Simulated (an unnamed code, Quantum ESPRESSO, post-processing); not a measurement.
# honeycomb CdO, layer by layer, part 3 of 8

Wanted: polarisability and band edges of honeycomb CdO, layer by layer.

Quantum ESPRESSO 7.5; plane-wave DFT, PBE, GBRV ultrasoft pseudopotentials; geometry by the unnamed code with PAW datasets.

So far. Step 3 (Self-consistent run, 1 layer: no field): The run needed 10 iterations to bring the estimated error under 1e-09 Ry. Step 6 (Potential by pp.x, 1 layer): The slope in the vacuum is 0.100 eV/Å for an applied 0.10 V/Å, as it should be.

## Step 7: Band structure, 1 layer: no field

The density is frozen and the levels are solved along a path.

Input file n1.f0.bands.in:

```
&control
  prefix = 'n1.f0.bands'
  outdir = './out'
  pseudo_dir = './pseudo'
  calculation = 'bands'
  tefield = .true.
  dipfield = .true.
/
&system
  ibrav = 0
  nat = 2
  ntyp = 2
  ecutwfc = 40
  ecutrho = 200
  occupations = 'smearing'
  smearing = 'fd'
  degauss = 0.004
  edir = 3
  emaxpos = 0.97
  eopreg = 0.04
  eamp = 0.0
  nbnd = 13
/
&electrons
  conv_thr = 1e-07
  mixing_beta = 0.4
  electron_maxstep = 120
  mixing_mode = 'local-TF'
/
ATOMIC_SPECIES
  O   15.9990  o_pbe_v1.2.uspp.F.UPF
  Cd  112.4140  cd_pbe_v1.uspp.F.UPF
CELL_PARAMETERS angstrom
  3.66608823666294 -0.00000000000000 0.00000000000000
  -1.83304411833147 3.17492554546540 0.00000000000000
  0.00000000000000 0.00000000000000 17.00000000000000
ATOMIC_POSITIONS crystal
  O   0.666666666667 0.333333333333 0.500000107428
  Cd  0.333333333333 0.666666666667 0.499999892572
K_POINTS crystal_b
4
  0.0000000000 0.0000000000 0.0000000000 12
  0.5000000000 0.0000000000 0.0000000000 12
  0.3333333333 0.3333333333 0.0000000000 12
  0.0000000000 0.0000000000 0.0000000000 1
```

Command:

```bash
> cp -r out/n1.f0.save out/n1.f0.bands.save
> cp out/n1.f0.xml out/n1.f0.bands.xml
> OMP_NUM_THREADS=1 mpirun -n 4 pw.x -nk 4 -in n1.f0.bands.in > n1.f0.bands.out
```

What it wrote:

```text
[banner, memory and clock lines left out]
Program PWSCF v.7.5 starts

          URL

     Presently no symmetry can be used with electric field

     Atomic positions and unit cell read from directory:
     ./out/n1.f0.bands.save/

     G-vector sticks info

     bravais-lattice index     =            0
     lattice parameter (alat)  =       6.9279  a.u.
     unit-cell volume          =    1335.3096 (a.u.)^3
     number of atoms/cell      =            2
     number of atomic types    =            2
     number of electrons       =        18.00
     number of Kohn-Sham states=           13
     kinetic-energy cutoff     =      40.0000  Ry
     charge density cutoff     =     200.0000  Ry
     Exchange-correlation= SLA  PW   PBE  PBE
                           (   1   4   3   4   0   0   0)

     celldm(1)=   6.927903  celldm(2)=   0.000000  celldm(3)=   0.000000
     celldm(4)=   0.000000  celldm(5)=   0.000000  celldm(6)=   0.000000

     crystal axes: (cart. coord. in units of alat)
               a(1) = (   1.000000  -0.000000   0.000000 )
               a(2) = (  -0.500000   0.866025   0.000000 )
               a(3) = (   0.000000   0.000000   4.637095 )

     reciprocal axes: (cart. coord. in units 2 pi/alat)
               b(1) = (  1.000000  0.577350 -0.000000 )
               b(2) = (  0.000000  1.154701 -0.000000 )
               b(3) = ( -0.000000 -0.000000  0.215652 )

     PseudoPot. # 1 for O  read from file:
     ./pseudo/o_pbe_v1.2.uspp.F.UPF
     Pseudo is Ultrasoft + core correction, Zval =  6.0
     Generated by new atomic code, or converted to UPF format
     Using radial grid of  737 points,  5 beta functions with:
                l(1) =   0
                l(2) =   0
                l(3) =   1
                l(4) =   1
                l(5) =   2
     Q(r) pseudized with  8 coefficients,  rinner =    0.900   0.900   0.900
                                                       0.900   0.900

     PseudoPot. # 2 for Cd read from file:
     ./pseudo/cd_pbe_v1.uspp.F.UPF
     Pseudo is Ultrasoft + core correction, Zval = 12.0
     Generated by new atomic code, or converted to UPF format
     Using radial grid of  889 points,  6 beta functions with:
                l(1) =   0
                l(2) =   0
                l(3) =   1
                l(4) =   1
                l(5) =   2
                l(6) =   2
     Q(r) pseudized with  6 coefficients,  rinner =    1.000   1.000   1.000
                                                       1.000   1.000

     atomic species   valence    mass     pseudopotential
     O                 6.00    15.99900     O ( 1.00)
     Cd               12.00   112.41400     Cd( 1.00)

     No symmetry found

   Cartesian axes

     site n.     atom                  positions (alat units)
         1        O      tau(   1) = (   0.5000000   0.2886751   2.3185481  )
         2        Cd     tau(   2) = (  -0.0000000   0.5773503   2.3185471  )

     number of k points=    37  Fermi-Dirac smearing, width (Ry)=  0.0040
                       cart. coord. in units 2pi/alat
        k(    1) = (   0.0000000   0.0000000   0.0000000), wk =   0.0540541
        k(    2) = (   0.0416667   0.0240563   0.0000000), wk =   0.0540541
        k(    3) = (   0.0833333   0.0481125   0.0000000), wk =   0.0540541
        k(    4) = (   0.1250000   0.0721688   0.0000000), wk =   0.0540541
        k(    5) = (   0.1666667   0.0962250   0.0000000), wk =   0.0540541
        k(    6) = (   0.2083333   0.1202813   0.0000000), wk =   0.0540541
        k(    7) = (   0.2500000   0.1443376   0.0000000), wk =   0.0540541
        k(    8) = (   0.2916667   0.1683938   0.0000000), wk =   0.0540541
        k(    9) = (   0.3333333   0.1924501   0.0000000), wk =   0.0540541
        k(   10) = (   0.3750000   0.2165064   0.0000000), wk =   0.0540541
        k(   11) = (   0.4166667   0.2405626   0.0000000), wk =   0.0540541
        k(   12) = (   0.4583333   0.2646189   0.0000000), wk =   0.0540541
        k(   13) = (   0.5000000   0.2886751   0.0000000), wk =   0.0540541
        k(   14) = (   0.4861111   0.3127314   0.0000000), wk =   0.0540541
        k(   15) = (   0.4722222   0.3367877   0.0000000), wk =   0.0540541
        k(   16) = (   0.4583333   0.3608439   0.0000000), wk =   0.0540541
        k(   17) = (   0.4444444   0.3849002   0.0000000), wk =   0.0540541
        k(   18) = (   0.4305556   0.4089564   0.0000000), wk =   0.0540541
        k(   19) = (   0.4166667   0.4330127   0.0000000), wk =   0.0540541
        k(   20) = (   0.4027778   0.4570690   0.0000000), wk =   0.0540541
        k(   21) = (   0.3888889   0.4811252   0.0000000), wk =   0.0540541
        k(   22) = (   0.3750000   0.5051815   0.0000000), wk =   0.0540541
        k(   23) = (   0.3611111   0.5292377   0.0000000), wk =   0.0540541
        k(   24) = (   0.3472222   0.5532940   0.0000000), wk =   0.0540541
        k(   25) = (   0.3333333   0.5773503   0.0000000), wk =   0.0540541
        k(   26) = (   0.3055556   0.5292377   0.0000000), wk =   0.0540541
        k(   27) = (   0.2777778   0.4811252   0.0000000), wk =   0.0540541
        k(   28) = (   0.2500000   0.4330127   0.0000000), wk =   0.0540541
        k(   29) = (   0.2222222   0.3849002   0.0000000), wk =   0.0540541
        k(   30) = (   0.1944444   0.3367877   0.0000000), wk =   0.0540541
        k(   31) = (   0.1666667   0.2886751   0.0000000), wk =   0.0540541
        k(   32) = (   0.1388889   0.2405626   0.0000000), wk =   0.0540541
        k(   33) = (   0.1111111   0.1924501   0.0000000), wk =   0.0540541
        k(   34) = (   0.0833333   0.1443376   0.0000000), wk =   0.0540541
        k(   35) = (   0.0555556   0.0962250   0.0000000), wk =   0.0540541
        k(   36) = (   0.0277778   0.0481125   0.0000000), wk =   0.0540541
        k(   37) = (   0.0000000   0.0000000   0.0000000), wk =   0.0540541

     Dense  grid:    63781 G-vectors     FFT dimensions: (  32,  32, 150)

     Smooth grid:    45501 G-vectors     FFT dimensions: (  27,  27, 135)

     Check: negative core charge=   -0.000001

     The potential is recalculated from file :
     ./out/n1.f0.bands.save/charge-density

     negative rho (up, down):  2.356E-02 0.000E+00

     Adding external electric field

     Computed dipole along edir(3) :
        Dipole               -0.0000 Ry au,         -0.0000 Debye
        Dipole field         -0.0000 Ry au,

        Potential amp.        0.0000 Ry
        Total length         30.8403 bohr

     Starting wfcs are   13 randomized atomic wfcs

     Band Structure Calculation
     Davidson diagonalization with overlap

     ethr =  5.56E-10,  avg # of iterations = 60.2

     End of band structure calculation

          k = 0.0000 0.0000 0.0000 (  5639 PWs)   bands (ev):

   -19.6475 -10.4373 -10.4373  -9.5202  -9.5202  -9.4676  -4.8324  -3.0409
    -3.0409  -2.2661   0.9678   1.4437   2.5197

          k = 0.0417 0.0241 0.0000 (  5620 PWs)   bands (ev):

   -19.6434 -10.4351 -10.4268  -9.5268  -9.5209  -9.4635  -4.8137  -3.1866
    -3.0676  -2.1232   0.9840   1.4703   2.5473

          k = 0.0833 0.0481 0.0000 (  5634 PWs)   bands (ev):

   -19.6313 -10.4277 -10.3957  -9.5458  -9.5229  -9.4515  -4.7587  -3.4879
    -3.1458  -1.8293   1.0326   1.5501   2.6300

          k = 0.1250 0.0722 0.0000 (  5638 PWs)   bands (ev):

   -19.6123 -10.4130 -10.3451  -9.5755  -9.5260  -9.4327  -4.6714  -3.8399
    -3.2699  -1.4872   1.1124   1.6828   2.7446

          k = 0.1667 0.0962 0.0000 (  5664 PWs)   bands (ev):

   -19.5874 -10.3883 -10.2773  -9.6130  -9.5302  -9.4085  -4.5577  -4.2157
    -3.4316  -1.1199   1.2222   1.8680   2.8930

          k = 0.2083 0.1203 0.0000 (  5672 PWs)   bands (ev):

   -19.5586 -10.3508 -10.1951  -9.6550  -9.5350  -9.3803  -4.6041  -4.4252
    -3.6199  -0.7331   1.3604   2.1053   3.0860

          k = 0.2500 0.1443 0.0000 (  5690 PWs)   bands (ev):

   -19.5277 -10.2995 -10.1028  -9.6985  -9.5401  -9.3490  -4.9952  -4.2827
    -3.8230  -0.3292   1.5248   2.3939   3.3241

          k = 0.2917 0.1684 0.0000 (  5692 PWs)   bands (ev):

   -19.4969 -10.2352 -10.0057  -9.7403  -9.5452  -9.3154  -5.3772  -4.1399
    -4.0278   0.0891   1.7129   2.7329   3.6069

          k = 0.3333 0.1925 0.0000 (  5702 PWs)   bands (ev):

   -19.4683 -10.1619  -9.9103  -9.7779  -9.5500  -9.2799  -5.7354  -4.2210
    -4.0062   0.5174   1.9200   3.1202   3.9306

          k = 0.3750 0.2165 0.0000 (  5724 PWs)   bands (ev):

   -19.4438 -10.0874  -9.8240  -9.8093  -9.5541  -9.2435  -6.0516  -4.3893
    -3.8911   0.9472   2.1362   3.5473   4.2589

          k = 0.4167 0.2406 0.0000 (  5726 PWs)   bands (ev):

   -19.4251 -10.0221  -9.8328  -9.7547  -9.5573  -9.2090  -6.3042  -4.5205
    -3.8024   1.3601   2.3417   3.7836   4.1294

          k = 0.4583 0.2646 0.0000 (  5710 PWs)   bands (ev):

   -19.4134  -9.9773  -9.8473  -9.7096  -9.5592  -9.1826  -6.4696  -4.6040
    -3.7466   1.7068   2.4995   3.4765   4.6177

          k = 0.5000 0.2887 0.0000 (  5694 PWs)   bands (ev):

   -19.4094  -9.9614  -9.8522  -9.6940  -9.5599  -9.1725  -6.5275  -4.6326
    -3.7275   1.8608   2.5608   3.3227   4.8862

          k = 0.4861 0.3127 0.0000 (  5693 PWs)   bands (ev):

   -19.4090  -9.9641  -9.8517  -9.6899  -9.5611  -9.1678  -6.5262  -4.6514
    -3.7255   1.8771   2.5664   3.3315   4.8931

          k = 0.4722 0.3368 0.0000 (  5705 PWs)   bands (ev):

   -19.4077  -9.9714  -9.8502  -9.6792  -9.5648  -9.1536  -6.5224  -4.7064
    -3.7197   1.9244   2.5833   3.3584   4.9135

          k = 0.4583 0.3608 0.0000 (  5717 PWs)   bands (ev):

   -19.4057  -9.9809  -9.8477  -9.6646  -9.5707  -9.1301  -6.5157  -4.7943
    -3.7103   1.9986   2.6110   3.4042   4.9472

          k = 0.4444 0.3849 0.0000 (  5717 PWs)   bands (ev):

   -19.4031  -9.9900  -9.8445  -9.6493  -9.5784  -9.0978  -6.5055  -4.9098
    -3.6979   2.0933   2.6488   3.4700   4.9939

          k = 0.4306 0.4090 0.0000 (  5715 PWs)   bands (ev):

   -19.4000  -9.9971  -9.8406  -9.6355  -9.5876  -9.0580  -6.4913  -5.0466
    -3.6832   2.2010   2.6956   3.5572   5.0526

          k = 0.4167 0.4330 0.0000 (  5705 PWs)   bands (ev):

   -19.3965 -10.0013  -9.8363  -9.6244  -9.5976  -9.0125  -6.4724  -5.1976
    -3.6669   2.3140   2.7499   3.6668   5.1223

          k = 0.4028 0.4571 0.0000 (  5711 PWs)   bands (ev):

   -19.3929 -10.0022  -9.8320  -9.6164  -9.6078  -8.9643  -6.4479  -5.3553
    -3.6501   2.4252   2.8095   3.7984   5.2009

          k = 0.3889 0.4811 0.0000 (  5705 PWs)   bands (ev):

   -19.3894 -10.0003  -9.8279  -9.6175  -9.6112  -8.9167  -6.4177  -5.5120
    -3.6338   2.5292   2.8712   3.9496   5.2850

          k = 0.3750 0.5052 0.0000 (  5721 PWs)   bands (ev):

   -19.3863  -9.9964  -9.8245  -9.6259  -9.6083  -8.8734  -6.3822  -5.6587
    -3.6191   2.6211   2.9306   4.1150   5.3691

          k = 0.3611 0.5292 0.0000 (  5717 PWs)   bands (ev):

   -19.3838  -9.9916  -9.8220  -9.6324  -9.6069  -8.8382  -6.3446  -5.7845
    -3.6073   2.6965   2.9820   4.2831   5.4436

          k = 0.3472 0.5533 0.0000 (  5729 PWs)   bands (ev):

   -19.3821  -9.9875  -9.8206  -9.6365  -9.6064  -8.8150  -6.3129  -5.8737
    -3.5993   2.7491   3.0185   4.4270   5.2792

          k = 0.3333 0.5774 0.0000 (  5721 PWs)   bands (ev):

   -19.3815  -9.9858  -9.8203  -9.6378  -9.6062  -8.8067  -6.3005  -5.9066
    -3.5965   2.7695   3.0323   4.4886   5.2002

          k = 0.3056 0.5292 0.0000 (  5725 PWs)   bands (ev):

   -19.3843  -9.9951  -9.8208  -9.6329  -9.6073  -8.8414  -6.3205  -5.7974
    -3.6098   2.6598   2.9679   4.3590   5.4066

          k = 0.2778 0.4811 0.0000 (  5743 PWs)   bands (ev):

   -19.3936 -10.0257  -9.8192  -9.6207  -9.6166  -8.9371  -6.2874  -5.5578
    -3.6540   2.3086   2.7799   4.3066   4.9748

          k = 0.2500 0.4330 0.0000 (  5735 PWs)   bands (ev):

   -19.4102 -10.0761  -9.8109  -9.6498  -9.6046  -9.0616  -6.1513  -5.2544
    -3.7323   1.8013   2.5156   4.1985   4.5674

          k = 0.2222 0.3849 0.0000 (  5741 PWs)   bands (ev):

   -19.4339 -10.1396  -9.7930  -9.7239  -9.5877  -9.1748  -5.9199  -4.9149
    -3.8442   1.2406   2.2290   3.6740   4.4078

          k = 0.1944 0.3368 0.0000 (  5731 PWs)   bands (ev):

   -19.4637 -10.2080  -9.8383  -9.7649  -9.5716  -9.2561  -5.6123  -4.5604
    -3.9848   0.6772   1.9533   3.1614   3.9719

          k = 0.1667 0.2887 0.0000 (  5709 PWs)   bands (ev):

   -19.4981 -10.2736  -9.9721  -9.7274  -9.5572  -9.3122  -5.2486  -4.2102
    -4.1453   0.1327   1.7039   2.7100   3.5894

          k = 0.1389 0.2406 0.0000 (  5707 PWs)   bands (ev):

   -19.5344 -10.3304 -10.1032  -9.6832  -9.5453  -9.3551  -4.8474  -4.3137
    -3.8827  -0.3830   1.4869   2.3253   3.2675

          k = 0.1111 0.1925 0.0000 (  5681 PWs)   bands (ev):

   -19.5698 -10.3747 -10.2189  -9.6362  -9.5358  -9.3913  -4.4769  -4.4262
    -3.5940  -0.8656   1.3048   2.0091   3.0074

          k = 0.0833 0.1443 0.0000 (  5669 PWs)   bands (ev):

   -19.6013 -10.4057 -10.3128  -9.5912  -9.5288  -9.4221  -4.6214  -4.0014
    -3.3576  -1.3139   1.1598   1.7623   2.8081

          k = 0.0556 0.0962 0.0000 (  5639 PWs)   bands (ev):

   -19.6261 -10.4246 -10.3815  -9.5538  -9.5239  -9.4464  -4.7349  -3.5907
    -3.1832  -1.7259   1.0540   1.5855   2.6666

          k = 0.0278 0.0481 0.0000 (  5633 PWs)   bands (ev):

   -19.6420 -10.4344 -10.4233  -9.5289  -9.5211  -9.4621  -4.8075  -3.2271
    -3.0767  -2.0833   0.9895   1.4792   2.5565

          k = 0.0000 0.0000 0.0000 (  5639 PWs)   bands (ev):

   -19.6475 -10.4373 -10.4373  -9.5202  -9.5202  -9.4676  -4.8324  -3.0409
    -3.0409  -2.2661   0.9678   1.4437   2.5197

     XML data file, pseudopotentials, collected wavefunctions

```

This step gave:

- dipole along the normal: 0 e·Å
- valence top, on the run's zero: -3.041 eV
- conduction bottom, on the run's zero: -2.266 eV
- gap by band count: 0.7748 eV

Band numbers count within the set of bands kept for display. Electronic bands along the path, in eV, zero at the highest filled level of the SCF mesh; v1 is the highest filled band, c1 the lowest empty one:

```
point     v4     v3     v2     v1    c1    c2    c3    c4
    Γ  -6.43  -1.79   0.00   0.00  0.78  4.01  4.48  5.56
    M  -6.13  -3.49  -1.59  -0.69  4.90  5.60  6.36  7.93
    K  -5.77  -3.26  -2.87  -0.56  5.81  6.07  7.53  8.24
    Γ  -6.43  -1.79   0.00   0.00  0.78  4.01  4.48  5.56
```

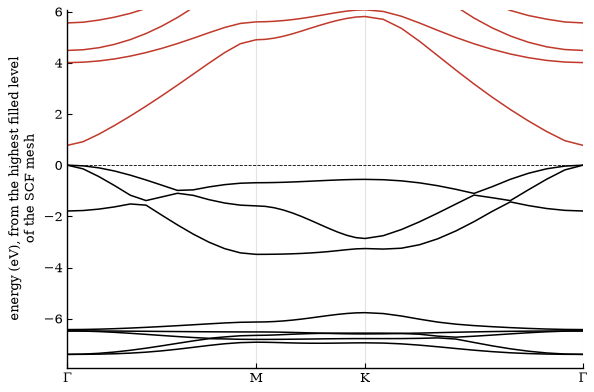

Electronic bands along the path; lines of filled and empty bands in two colours.

Along this path the valence top lies at Γ and the conduction bottom at Γ.

## Step 8: Polarisability from the dipole between 0 and 0.1 V/A, 1 layer

This step gave:

```
change of slope in the vacuum : 0.09999 eV/Å
polarisability a cell         : 2.210 Å³
sheet polarisability 4πα/A    : 2.386 Å
```

Change of the potential energy, second field less first against z:

```
z (Å)  change of the potential energy, second field less first (eV)
    0                                                        -0.364
    1                                                        -0.630
    2                                                        -0.530
    3                                                        -0.430
    4                                                        -0.330
    5                                                        -0.230
    6                                                        -0.132
    7                                                       -0.0457
    8                                                      -0.00471
    9                                                       0.00484
   10                                                        0.0467
   11                                                         0.134
   12                                                         0.232
   13                                                         0.332
   14                                                         0.432
   15                                                         0.532
   16                                                         0.632
```

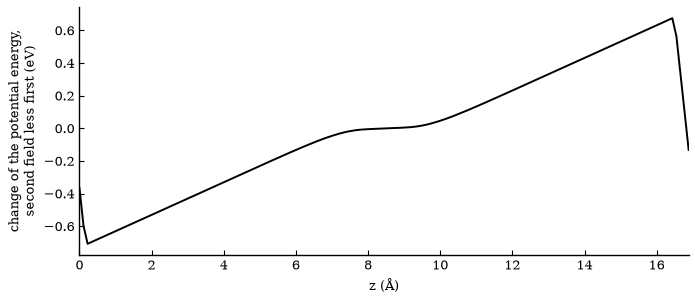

Change of the potential energy, second field less first, plotted against z.

[end of part 3 of 8]

[Logs are printed without paths, hosts, clocks, repeated set-up lines and the standing remarks that a program may print on its own settings, such as how far it seeks lower states.]

[Hosts, paths, dates, database ids (printed as entryN), source tags and the programs' standing remarks are cut or masked in the printed files.]

[Maps of the electrostatic potential energy from the unnamed code leave out the sawtooth potential of an applied field or a dipole correction, so their vacuum need not be flat; planar profiles and work functions include it.]
